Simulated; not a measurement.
# Run report: CH$_{4}$, molecular dynamics (part 1 of 5)

CH$_{4}$ (disordered cell, 40 atoms in the cell), computed with DFT PBE-D3(BJ), scalar-relativistic, plane waves, PAW, no spin polarisation.

It belongs to a series of runs on one base structure; here: dynamics from the start. Figures and captions count atoms from 1; the log counts them from 0 in places.

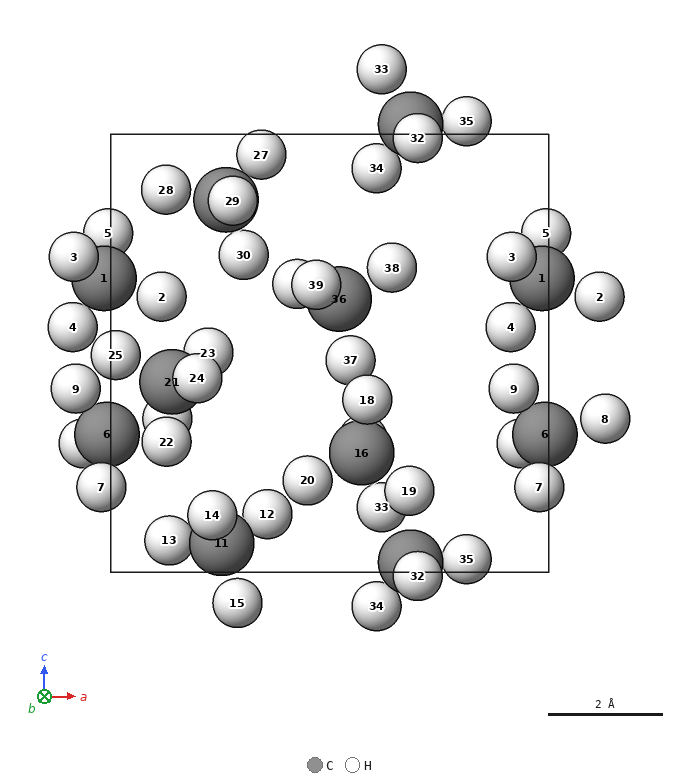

Fig. 1: The input geometry (spheres-only view of the cell of the calculation, along the b axis; atoms are numbered from 1 in the order of the input).

Input:
```yaml
crystal:
  lattice:
    - [7.683475, 0.0, 0.0]
    - [0.0, 7.683475, 0.0]
    - [0.0, 0.0, 7.683475]
  atoms:
    - { symbol: C, position: [-0.0153435, 0.74161949, 0.67122647] }
    - { symbol: H, position: [0.1160704, 0.70363267, 0.62953138] }
    - { symbol: H, position: [-0.08437042, 0.62716051, 0.72051444] }
    - { symbol: H, position: [-0.08686841, 0.79489624, 0.55991966] }
    - { symbol: H, position: [-0.00593629, 0.84068571, 0.77419434] }
    - { symbol: C, position: [0.9914407, 0.4869878, 0.31472101] }
    - { symbol: H, position: [0.97865851, 0.41119372, 0.19447254] }
    - { symbol: H, position: [1.12921707, 0.49686092, 0.3509921] }
    - { symbol: H, position: [0.92003331, 0.42165804, 0.41968243] }
    - { symbol: H, position: [0.93809951, 0.61736127, 0.2943904] }
    - { symbol: C, position: [0.25345806, 0.82948897, 0.06626732] }
    - { symbol: H, position: [0.35785308, 0.89990594, 0.13278037] }
    - { symbol: H, position: [0.13389802, 0.90604087, 0.07274983] }
    - { symbol: H, position: [0.23192781, 0.70395493, 0.13027583] }
    - { symbol: H, position: [0.28937501, 0.80790603, -0.06995881] }
    - { symbol: C, position: [0.57302609, 0.24791428, 0.27324147] }
    - { symbol: H, position: [0.57588511, 0.38747331, 0.30294258] }
    - { symbol: H, position: [0.5857671, 0.17411316, 0.39452863] }
    - { symbol: H, position: [0.68194832, 0.21623483, 0.18619133] }
    - { symbol: H, position: [0.44948093, 0.2146313, 0.20969309] }
    - { symbol: C, position: [0.1399057, 0.09063297, 0.4350007] }
    - { symbol: H, position: [0.12742074, 0.12851953, 0.29835386] }
    - { symbol: H, position: [0.22303867, 0.18431807, 0.50186338] }
    - { symbol: H, position: [0.19774811, -0.03859632, 0.44317694] }
    - { symbol: H, position: [0.01141211, 0.08946857, 0.49608094] }
    - { symbol: C, position: [0.26323714, 0.36363423, 0.85055282] }
    - { symbol: H, position: [0.34398679, 0.41924492, 0.95386204] }
    - { symbol: H, position: [0.12625801, 0.39681369, 0.87381953] }
    - { symbol: H, position: [0.27863149, 0.22175969, 0.84853904] }
    - { symbol: H, position: [0.30357324, 0.41795261, 0.72478369] }
    - { symbol: C, position: [0.68472937, 0.63035609, 0.02310597] }
    - { symbol: H, position: [0.7009085, 0.49209396, -0.00837238] }
    - { symbol: H, position: [0.61871105, 0.6424282, 0.14855947] }
    - { symbol: H, position: [0.60701882, 0.69337496, -0.07739332] }
    - { symbol: H, position: [0.81261657, 0.69192023, 0.03000256] }
    - { symbol: C, position: [0.52149802, 0.89270436, 0.62400692] }
    - { symbol: H, position: [0.54759742, 0.89838579, 0.48408674] }
    - { symbol: H, position: [0.64207437, 0.91487068, 0.69590198] }
    - { symbol: H, position: [0.46933213, 0.76409894, 0.65664797] }
    - { symbol: H, position: [0.42596392, 0.99249567, 0.65857906] }
basis:
  ecutwfc: 420.0
kpoints:
  mp_grid: { grid: [1, 1, 1] }
hamiltonian:
  xc: pbe
  dispersion: d3bj
scf:
  occupations: { method: fermi_dirac, width: 0.05 }
  lower_state_search: "off"
md:
  timestep: 0.5
  n_steps: 300
  ensemble: nvt_langevin
  temperature: 500.0
  initial_velocities: maxwell_boltzmann
  seed: 520572
  friction: 0.02
```

Command:
```bash
dft run input.yaml --threads 1 --pin off --max-ram 3072MiB --backend cpu --events-out ev --progress --plain --runs-dir out
```

What the program printed:
```
Warning: md: disabling space-group detection — thermal motion breaks the input geometry's symmetry, so no spatial operation reduces the k-mesh or symmetrises the density; time reversal is kept, so that k and −k are solved as one point where they differ and the mesh holds both, and exact exchange and, on two spinor components, a DFT+U term hold to it where the run has them: on two components no moment then forms, and a state that bears one, which a typed moment (crystal.atoms[].spin; refused beside efield: under a hybrid functional) reaches, can lie lower, under hf by electronvolts; crystal.symmetry.detect: false (a key that needs symmetry detection or time reversal refuses this as the deck is read) with time_reversal: false beside it drops time reversal too
Engine: dft, aarch64-unknown-linux-gnu
Pseudopotentials: kind: paw
Pseudopotential: C, paw, valence charge 4, recommended cutoff 420 eV (normal), C.paw
Pseudopotential: H, paw, valence charge 1, recommended cutoff 420 eV (normal), H.paw
Functional definition: PBE
  parameter kappa = 0.804
  parameter beta = 0.06672455060314922
  exchange = pbe_x(kappa = kappa, mu = beta*pi^2/3)
  correlation = pbe_c(beta = beta)
Crystal: 40 atoms, lattice volume = 453.600 Å³
Basis set: ecut = 420 eV, 8829 PW (Γ), exchange–correlation on 108×108×108 points (8 copies of the dense FFT grid, shifted against one another)
Bands: 72, of which v1, the nominal top of the filled ones, is band 32 counted from 1 (31 counted from 0)
Symmetry: 1 space group operations
k-points: 1
Non-local potential: C, projectors of the file, l = 0: 2, l = 1: 2, l = 2: 1
Non-local potential: H, projectors of the file, l = 0: 2, l = 1: 1
PAW form: soft (Blöchl's): semilocal exchange-correlation on the pseudo side does not see the compensation charge
PAW one-centre angular grid: C, 110 points (default); XC on 64 Gauss nodes
PAW one-centre angular grid: H, 110 points (default); XC on 64 Gauss nodes
Initial density: superposition of atomic densities (neutral atoms: chi_scale 0, normalization atom), corrected by the library's trained network
Initial wavefunctions: pseudopotential atomic-orbital guess
Functional: x = pbe(κ = 0.804, μ = 0.2195149727645171), c = pbe(β = 0.06672455060314922)
SCF iter   1: F=—  HF=-2526.575530 eV  |F-HF|=—  |Δ(HF+E_count)|=         —  Δρ=1.89e-3  dr2=2.47e-2  ethr=1.77e-3  ⟨swp⟩=6.0  Hψ=351  notcnv=0  defer=21
preconditioner: auto → Resta (q_TF=auto, 1.969 Å⁻¹)  ε∞=1.9  [insulator: Δε(μ)=7.197 eV  Ē_g=14.738 eV  σ=0.050 eV  W_gap=1.00  n_scr=56 (ndim 8)  ℏωp=13.9 eV  f_vac=0.238  D(μ)=0.00/eV (n_scr^D=0)  ε∞_Penn≈1.9]
SCF iter   2: F=—  HF=-2526.585081 eV  |F-HF|=—  |Δ(HF+E_count)|=   9.55e-3  Δρ=1.06e-3  dr2=7.48e-3  ethr=3.86e-5  ⟨swp⟩=2.0  Hψ=119  notcnv=0  defer=36
SCF iter   3: F=—  HF=-2526.589744 eV  |F-HF|=—  |Δ(HF+E_count)|=   4.66e-3  Δρ=3.19e-4  dr2=6.42e-4  ethr=1.17e-5  ⟨swp⟩=2.0  Hψ=63  notcnv=0  defer=36
SCF iter   4: F=—  HF=-2526.589603 eV  |F-HF|=—  |Δ(HF+E_count)|=   1.41e-4  Δρ=1.11e-4  dr2=6.81e-5  ethr=1.00e-6  ⟨swp⟩=2.0  Hψ=70  notcnv=0  defer=36
SCF iter   5: F=—  HF=-2526.589578 eV  |F-HF|=—  |Δ(HF+E_count)|=   2.54e-5  Δρ=2.88e-5  dr2=5.05e-6  ethr=1.06e-7  ⟨swp⟩=2.0  Hψ=68  notcnv=0  defer=36
SCF iter   6: F=—  HF=-2526.589565 eV  |F-HF|=—  |Δ(HF+E_count)|=   1.30e-5  Δρ=9.41e-6  dr2=2.55e-7  ethr=7.89e-9  ⟨swp⟩=3.0  Hψ=119  notcnv=0  defer=36
SCF iter   7: F=—  HF=-2526.589565 eV  |F-HF|=—  |Δ(HF+E_count)|=   4.14e-8  Δρ=4.09e-6  dr2=8.62e-8  ethr=6.25e-11  ⟨swp⟩=5.0  Hψ=196  notcnv=0
SCF iter   8: F=-2526.589564 eV  HF=-2526.589564 eV  |F-HF|=2.68e-9  |Δ(HF+E_count)|=   2.81e-8  Δρ=1.44e-6  dr2=5.05e-9  ethr=6.25e-11  ⟨swp⟩=4.0  Hψ=164  notcnv=0
SCF 1 converged in 8 iterations: F = -2526.589564 eV  dr2 = 5.05e-9
  greatest PAW one-centre occupation: 0.660 electrons in one spin orbital (limit 2), on the C atom at site 20 (counted from 0), in its partial waves of l = 0
md step     0: t =     0.00 fs  T =   487.5 K  F+E_penalty+E_count = -2526.58956448 eV  E_kin = 2.520570 eV  (8 SCF iters)
Initial density: handed on by an earlier stage of this run
Initial wavefunctions: those handed on with the density
iter 1 solved again at ethr=5.07e-5 eV; its pass at ethr=3.10e-3 eV (dr2=3.25e-2 eV) is discarded
SCF iter   1: F=—  HF=-2526.529174 eV  |F-HF|=—  |Δ(HF+E_count)|=         —  Δρ=3.70e-3  dr2=3.30e-2  ethr=5.07e-5  ⟨swp⟩=5.0  Hψ=331  notcnv=0
preconditioner: auto → Resta (q_TF=auto, 1.969 Å⁻¹)  ε∞=1.9  [insulator: Δε(μ)=7.130 eV  Ē_g=14.687 eV  σ=0.050 eV  W_gap=1.00  n_scr=56 (ndim 8)  ℏωp=13.9 eV  f_vac=0.245  D(μ)=0.00/eV (n_scr^D=0)  ε∞_Penn≈1.9]
SCF iter   2: F=—  HF=-2526.522236 eV  |F-HF|=—  |Δ(HF+E_count)|=   6.94e-3  Δρ=1.64e-3  dr2=4.71e-3  ethr=5.07e-5  ⟨swp⟩=3.0  Hψ=102  notcnv=0
SCF iter   3: F=—  HF=-2526.521829 eV  |F-HF|=—  |Δ(HF+E_count)|=   4.07e-4  Δρ=4.01e-4  dr2=3.49e-4  ethr=7.36e-6  ⟨swp⟩=2.0  Hψ=103  notcnv=0
SCF iter   4: F=—  HF=-2526.521825 eV  |F-HF|=—  |Δ(HF+E_count)|=   4.40e-6  Δρ=5.54e-5  dr2=9.53e-6  ethr=5.45e-7  ⟨swp⟩=2.0  Hψ=104  notcnv=0
SCF iter   5: F=—  HF=-2526.521840 eV  |F-HF|=—  |Δ(HF+E_count)|=   1.59e-5  Δρ=8.66e-6  dr2=4.35e-7  ethr=1.49e-8  ⟨swp⟩=2.0  Hψ=97  notcnv=0
SCF iter   6: F=-2526.521841 eV  HF=-2526.521841 eV  |F-HF|=1.17e-8  |Δ(HF+E_count)|=   2.86e-7  Δρ=2.36e-6  dr2=2.87e-8  ethr=6.25e-11  ⟨swp⟩=5.0  Hψ=173  notcnv=0
SCF 2 converged in 6 iterations: F = -2526.521841 eV  dr2 = 2.87e-8
  greatest PAW one-centre occupation: 0.660 electrons in one spin orbital (limit 2), on the C atom at site 35 (counted from 0), in its partial waves of l = 0
md step     1: t =     0.50 fs  T =   479.6 K  F+E_penalty+E_count = -2526.52184077 eV  E_kin = 2.479579 eV  (6 SCF iters)
[... from here on the SCF iterations and repeated set-up lines of each step are left out, up to the last step ...]
SCF 3 converged in 6 iterations: F = -2526.328855 eV  dr2 = 3.52e-8
md step     2: t =     1.00 fs  T =   440.5 K  F+E_penalty+E_count = -2526.32885515 eV  E_kin = 2.277432 eV  (6 SCF iters)
md step     3: t =     1.50 fs  T =   407.0 K  F+E_penalty+E_count = -2526.05858851 eV  E_kin = 2.104373 eV  (7 SCF iters)
md step     4: t =     2.00 fs  T =   353.0 K  F+E_penalty+E_count = -2525.77269182 eV  E_kin = 1.824927 eV  (7 SCF iters)
md step     5: t =     2.50 fs  T =   300.3 K  F+E_penalty+E_count = -2525.53456946 eV  E_kin = 1.552813 eV  (5 SCF iters)
md step     6: t =     3.00 fs  T =   291.1 K  F+E_penalty+E_count = -2525.40573359 eV  E_kin = 1.505085 eV  (5 SCF iters)
md step     7: t =     3.50 fs  T =   297.9 K  F+E_penalty+E_count = -2525.40585683 eV  E_kin = 1.540476 eV  (5 SCF iters)
md step     8: t =     4.00 fs  T =   311.8 K  F+E_penalty+E_count = -2525.48768779 eV  E_kin = 1.612260 eV  (5 SCF iters)
md step     9: t =     4.50 fs  T =   356.2 K  F+E_penalty+E_count = -2525.59074688 eV  E_kin = 1.841445 eV  (5 SCF iters)
md step    10: t =     5.00 fs  T =   369.5 K  F+E_penalty+E_count = -2525.65963162 eV  E_kin = 1.910493 eV  (7 SCF iters)
md step    11: t =     5.50 fs  T =   393.3 K  F+E_penalty+E_count = -2525.65510117 eV  E_kin = 2.033311 eV  (5 SCF iters)
md step    12: t =     6.00 fs  T =   390.5 K  F+E_penalty+E_count = -2525.56539206 eV  E_kin = 2.018984 eV  (5 SCF iters)
md step    13: t =     6.50 fs  T =   369.5 K  F+E_penalty+E_count = -2525.39869968 eV  E_kin = 1.910405 eV  (5 SCF iters)
md step    14: t =     7.00 fs  T =   357.0 K  F+E_penalty+E_count = -2525.18436638 eV  E_kin = 1.845639 eV  (5 SCF iters)
md step    15: t =     7.50 fs  T =   334.4 K  F+E_penalty+E_count = -2524.97214083 eV  E_kin = 1.728904 eV  (5 SCF iters)
md step    16: t =     8.00 fs  T =   313.7 K  F+E_penalty+E_count = -2524.84271451 eV  E_kin = 1.622005 eV  (5 SCF iters)
md step    17: t =     8.50 fs  T =   307.1 K  F+E_penalty+E_count = -2524.86724057 eV  E_kin = 1.587649 eV  (5 SCF iters)
md step    18: t =     9.00 fs  T =   355.2 K  F+E_penalty+E_count = -2525.05507825 eV  E_kin = 1.836295 eV  (5 SCF iters)
md step    19: t =     9.50 fs  T =   395.2 K  F+E_penalty+E_count = -2525.34084848 eV  E_kin = 2.043392 eV  (5 SCF iters)
md step    20: t =    10.00 fs  T =   445.4 K  F+E_penalty+E_count = -2525.62992343 eV  E_kin = 2.302807 eV  (7 SCF iters)
md step    21: t =    10.50 fs  T =   477.6 K  F+E_penalty+E_count = -2525.85360953 eV  E_kin = 2.469214 eV  (5 SCF iters)
md step    22: t =    11.00 fs  T =   502.6 K  F+E_penalty+E_count = -2525.96527907 eV  E_kin = 2.598860 eV  (5 SCF iters)
md step    23: t =    11.50 fs  T =   506.3 K  F+E_penalty+E_count = -2525.94613688 eV  E_kin = 2.617621 eV  (5 SCF iters)
md step    24: t =    12.00 fs  T =   491.9 K  F+E_penalty+E_count = -2525.81348376 eV  E_kin = 2.543382 eV  (5 SCF iters)
md step    25: t =    12.50 fs  T =   448.0 K  F+E_penalty+E_count = -2525.62086153 eV  E_kin = 2.316129 eV  (5 SCF iters)
md step    26: t =    13.00 fs  T =   411.4 K  F+E_penalty+E_count = -2525.44024135 eV  E_kin = 2.127216 eV  (5 SCF iters)
md step    27: t =    13.50 fs  T =   390.8 K  F+E_penalty+E_count = -2525.31856139 eV  E_kin = 2.020433 eV  (5 SCF iters)
md step    28: t =    14.00 fs  T =   399.3 K  F+E_penalty+E_count = -2525.28922185 eV  E_kin = 2.064790 eV  (6 SCF iters)
md step    29: t =    14.50 fs  T =   434.7 K  F+E_penalty+E_count = -2525.34627169 eV  E_kin = 2.247607 eV  (5 SCF iters)
md step    30: t =    15.00 fs  T =   465.2 K  F+E_penalty+E_count = -2525.45747915 eV  E_kin = 2.405130 eV  (7 SCF iters)
md step    31: t =    15.50 fs  T =   476.8 K  F+E_penalty+E_count = -2525.56977260 eV  E_kin = 2.465366 eV  (5 SCF iters)
md step    32: t =    16.00 fs  T =   490.8 K  F+E_penalty+E_count = -2525.64160195 eV  E_kin = 2.537562 eV  (5 SCF iters)
md step    33: t =    16.50 fs  T =   510.7 K  F+E_penalty+E_count = -2525.64151191 eV  E_kin = 2.640470 eV  (5 SCF iters)
md step    34: t =    17.00 fs  T =   498.4 K  F+E_penalty+E_count = -2525.54443840 eV  E_kin = 2.577031 eV  (5 SCF iters)
md step    35: t =    17.50 fs  T =   449.5 K  F+E_penalty+E_count = -2525.36001960 eV  E_kin = 2.324207 eV  (5 SCF iters)
md step    36: t =    18.00 fs  T =   392.2 K  F+E_penalty+E_count = -2525.12571593 eV  E_kin = 2.028009 eV  (5 SCF iters)
md step    37: t =    18.50 fs  T =   351.0 K  F+E_penalty+E_count = -2524.89583615 eV  E_kin = 1.814740 eV  (5 SCF iters)
md step    38: t =    19.00 fs  T =   347.2 K  F+E_penalty+E_count = -2524.72894743 eV  E_kin = 1.795129 eV  (5 SCF iters)
md step    39: t =    19.50 fs  T =   325.9 K  F+E_penalty+E_count = -2524.65753589 eV  E_kin = 1.684992 eV  (5 SCF iters)
md step    40: t =    20.00 fs  T =   338.2 K  F+E_penalty+E_count = -2524.69873633 eV  E_kin = 1.748435 eV  (7 SCF iters)
md step    41: t =    20.50 fs  T =   362.3 K  F+E_penalty+E_count = -2524.84075300 eV  E_kin = 1.873148 eV  (5 SCF iters)
md step    42: t =    21.00 fs  T =   408.0 K  F+E_penalty+E_count = -2525.04089100 eV  E_kin = 2.109342 eV  (5 SCF iters)
md step    43: t =    21.50 fs  T =   459.8 K  F+E_penalty+E_count = -2525.21841492 eV  E_kin = 2.377583 eV  (5 SCF iters)
md step    44: t =    22.00 fs  T =   473.1 K  F+E_penalty+E_count = -2525.31746262 eV  E_kin = 2.445943 eV  (5 SCF iters)
md step    45: t =    22.50 fs  T =   468.7 K  F+E_penalty+E_count = -2525.32821381 eV  E_kin = 2.423182 eV  (5 SCF iters)
md step    46: t =    23.00 fs  T =   460.3 K  F+E_penalty+E_count = -2525.27550071 eV  E_kin = 2.380188 eV  (5 SCF iters)
md step    47: t =    23.50 fs  T =   457.0 K  F+E_penalty+E_count = -2525.18393408 eV  E_kin = 2.362617 eV  (5 SCF iters)
md step    48: t =    24.00 fs  T =   434.4 K  F+E_penalty+E_count = -2525.07381168 eV  E_kin = 2.246203 eV  (5 SCF iters)
md step    49: t =    24.50 fs  T =   416.9 K  F+E_penalty+E_count = -2524.98053644 eV  E_kin = 2.155726 eV  (5 SCF iters)
md step    50: t =    25.00 fs  T =   412.4 K  F+E_penalty+E_count = -2524.93605828 eV  E_kin = 2.132397 eV  (7 SCF iters)
md step    51: t =    25.50 fs  T =   415.3 K  F+E_penalty+E_count = -2524.96040265 eV  E_kin = 2.147270 eV  (5 SCF iters)
md step    52: t =    26.00 fs  T =   434.1 K  F+E_penalty+E_count = -2525.05046171 eV  E_kin = 2.244485 eV  (5 SCF iters)
md step    53: t =    26.50 fs  T =   448.2 K  F+E_penalty+E_count = -2525.16268192 eV  E_kin = 2.317332 eV  (5 SCF iters)
md step    54: t =    27.00 fs  T =   470.3 K  F+E_penalty+E_count = -2525.24871583 eV  E_kin = 2.431853 eV  (5 SCF iters)
md step    55: t =    27.50 fs  T =   461.5 K  F+E_penalty+E_count = -2525.29315251 eV  E_kin = 2.386226 eV  (5 SCF iters)
md step    56: t =    28.00 fs  T =   462.4 K  F+E_penalty+E_count = -2525.29028461 eV  E_kin = 2.390583 eV  (5 SCF iters)
md step    57: t =    28.50 fs  T =   451.1 K  F+E_penalty+E_count = -2525.23441665 eV  E_kin = 2.332353 eV  (5 SCF iters)
md step    58: t =    29.00 fs  T =   444.3 K  F+E_penalty+E_count = -2525.13293681 eV  E_kin = 2.297232 eV  (5 SCF iters)
md step    59: t =    29.50 fs  T =   415.2 K  F+E_penalty+E_count = -2524.98856955 eV  E_kin = 2.146790 eV  (5 SCF iters)
md step    60: t =    30.00 fs  T =   387.0 K  F+E_penalty+E_count = -2524.84057655 eV  E_kin = 2.000815 eV  (7 SCF iters)
md step    61: t =    30.50 fs  T =   385.7 K  F+E_penalty+E_count = -2524.74756009 eV  E_kin = 1.994164 eV  (5 SCF iters)
md step    62: t =    31.00 fs  T =   379.5 K  F+E_penalty+E_count = -2524.73999769 eV  E_kin = 1.961966 eV  (5 SCF iters)
md step    63: t =    31.50 fs  T =   399.5 K  F+E_penalty+E_count = -2524.82152200 eV  E_kin = 2.065465 eV  (5 SCF iters)
md step    64: t =    32.00 fs  T =   430.9 K  F+E_penalty+E_count = -2524.94821864 eV  E_kin = 2.228000 eV  (5 SCF iters)
automatic band count: iteration 1 solves 37 bands in place of 72: the levels show a gap, and the empty bands left out lie too high to hold charge; the band table lists the bands solved (type scf.n_extra_bands for more)
preconditioner: auto → Resta (q_TF=auto, 1.969 Å⁻¹)  ε∞=2.5  [insulator: Δε(μ)=6.852 eV  Ē_g=11.546 eV  σ=0.050 eV  W_gap=1.00  n_scr=56 (ndim 8)  ℏωp=13.9 eV  f_vac=0.257  D(μ)=0.00/eV (n_scr^D=0)  ε∞_Penn≈2.5]
md step    65: t =    32.50 fs  T =   454.1 K  F+E_penalty+E_count = -2525.06442549 eV  E
```

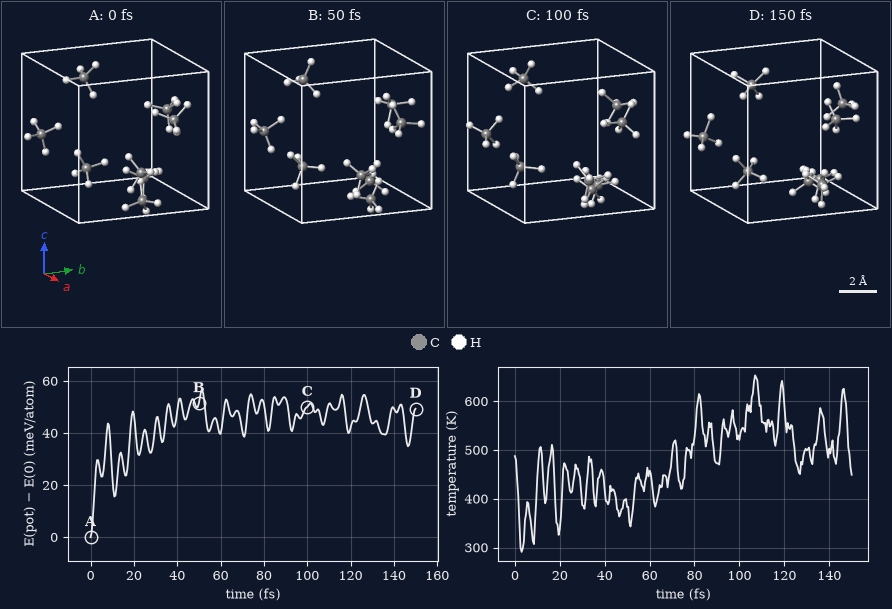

Fig. 2: Frames of the molecular dynamics (ball-and-stick, simulation cell, seen slightly off an axis) above the curves, on which the letters mark them. The trajectory kept here has 301 frames over 150 fs. The temperature starts at 488 K, ranges from 291 to 653 K and averages 537 K over the second half. The potential energy ends 49.3 meV/atom above its first value. With the common drift removed, the root-mean-square displacement is 1.28 Å, and H32 has moved furthest (2.75 Å).

```
[...]
  E_band       = -541.842676
  E_kinetic    = 1169.567089
  E_local      = -3118.273824  (includes V_loc(G=0)·N_el)
  E_nonlocal   = 270.894429
  E_hartree    = 1030.514145
  E_xc         = -672.856240
  E_vxc        = -846.914754  (∫ρ·V_xc dr)
  E_paw        = -813.841422  (= ΣΔE_a)
  E_vpaw       = -78.100547  (= ΣTr[D̂ρ^β])
  E_aug_tail   = -0.043255  (compensation charges beyond the density's cutoff)
  E_ewald      = -389.379299
  E_disp       = -1.198462  (pairwise vdW)
  E_smearing   = -0.000000  (= −TS)
  E_closure    = -0.000000  (closes the sum)
  Σ components = -2524.616839   (vs F -2524.616839, Δ=0.00e0)
```

Timing: the PBE-D3(BJ) dynamics run behind this (40 atoms in its input) needed 7.8 min (wall time) on one thread of Arm Neoverse V2, with a peak memory of 0.42 GiB. The host was shared with other jobs. The program was a development build.
